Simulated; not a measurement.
**C4CuN4 (charge −1): density, localisation and related maps**

Input

```
crystal:
  periodic: [false, false, false]
  atoms:
    - {symbol: Cu, position_ang: [0.000097, -0.000236, 0.000043]}
    - {symbol: C, position_ang: [1.879333, -0.000956, -0.034264]}
    - {symbol: N, position_ang: [3.045978, -0.000299, -0.056423]}
    - {symbol: C, position_ang: [0.001225, 1.879265, 0.010774]}
    - {symbol: N, position_ang: [0.000205, 3.046094, 0.018418]}
    - {symbol: C, position_ang: [-1.879156, 0.000911, 0.032792]}
    - {symbol: N, position_ang: [-3.045862, 0.001599, 0.051392]}
    - {symbol: C, position_ang: [-0.001112, -1.879770, -0.009207]}
    - {symbol: N, position_ang: [-0.000719, -3.046618, -0.013506]}
basis:
  gaussian: {orbitals: def2-TZVPD, initial_orbitals: start.molden}
total_charge: -1
hamiltonian: {xc: pbe0, dispersion: d4}
scf: {omitted_lower_state_checks: [starts]}
output: {forces: true, orbitals: {seedname: orbitals}}
```

Command:

```sh
dft run in.yaml --threads 4 --pin off --events-out ev --progress --plain --max-ram 4787MiB
```

Geometry: r2SCAN-D4/def2-SVPD; not at a stationary point (largest force 1.5 eV/Å).

These are results of an electronic-structure code, RKS PBE0-D4/def2-TZVPD, not measurements.

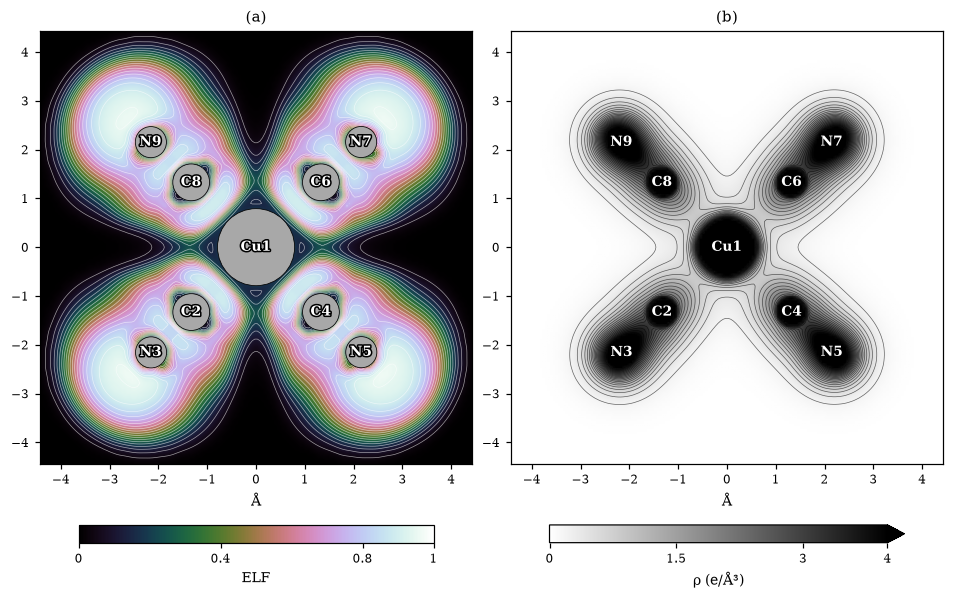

Figure 1. (a) electron localisation function; (b) total electron density on the molecular plane. Grey discs cover the atomic cores in the ELF map.

Interpret the plot.

- The plane passes through Cu, C and N nuclei.
- C–N (1.17 Å): ρ is about 3.6 e/Å³ halfway; the ELF peaks at about 0.85 between the atoms: a multiple bond.
- C–Cu (1.88 Å): the density is about 0.83 e/Å³ at the midpoint; the ELF peaks at about 0.90 in the valence shell of C, 0.5 Å from its nucleus, and is about 0.40 at the midpoint.
- The ELF also peaks beside N3, N5, N9 and N7, away from the bonds: lone-pair regions.

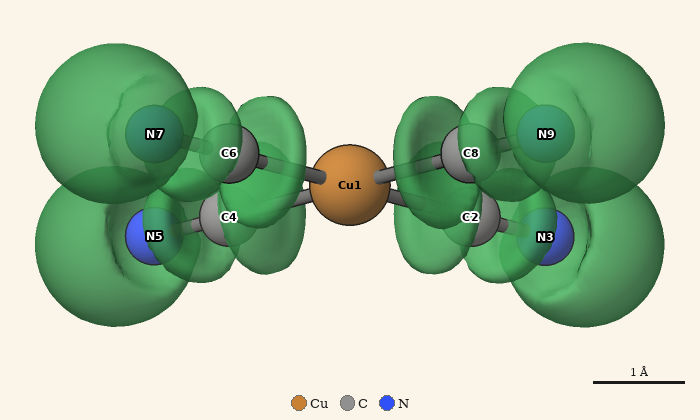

Figure 2. Isosurface of the ELF at 0.8 (green), seen from one side. Core shells and regions of very low density are left out.

Where are the electrons localised?

At this value the surface marks out four regions between bonded C–N atoms (shared pairs), four lobes of the valence shell of C pointing towards Cu (polar bonds) and four lobes on N, pointing away from the bonds (lone pairs).

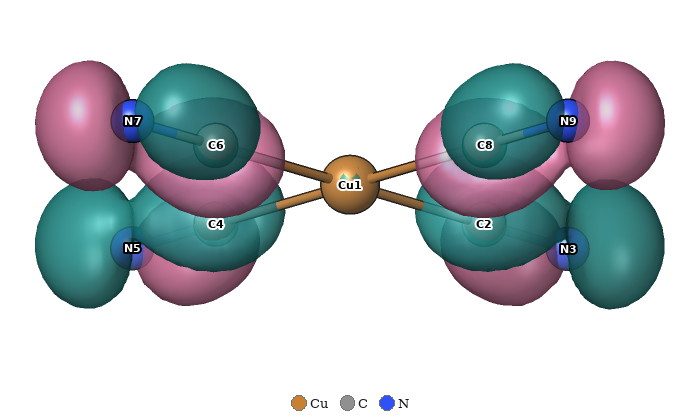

Figure 3. The HOMO at ±0.15 Å⁻³ᐟ² (teal and pink are the two phases), seen from one side.

Describe this orbital and give its energy.

By Hirshfeld shares it lies mainly on N3 (about 15 %), N5 (about 15 %), N7 (about 15 %), N9 (about 15 %), C2 (about 10 %), C4 (about 10 %), C6 (about 10 %) and C8 (about 10 %); it is symmetric in the molecular plane (an in-plane orbital: σ, lone-pair or in-plane π type); it is ungerade (odd under inversion). It is one of a degenerate set, so its orientation is arbitrary. Its energy is −5.80 eV.

Timing: the PBE0-D4/def2-TZVPD single point behind this (9 atoms in its input) took 9 s (wall time) on 4 threads of Intel Xeon 6975P-C. The host was shared, so the time is rough. The program was a development build.
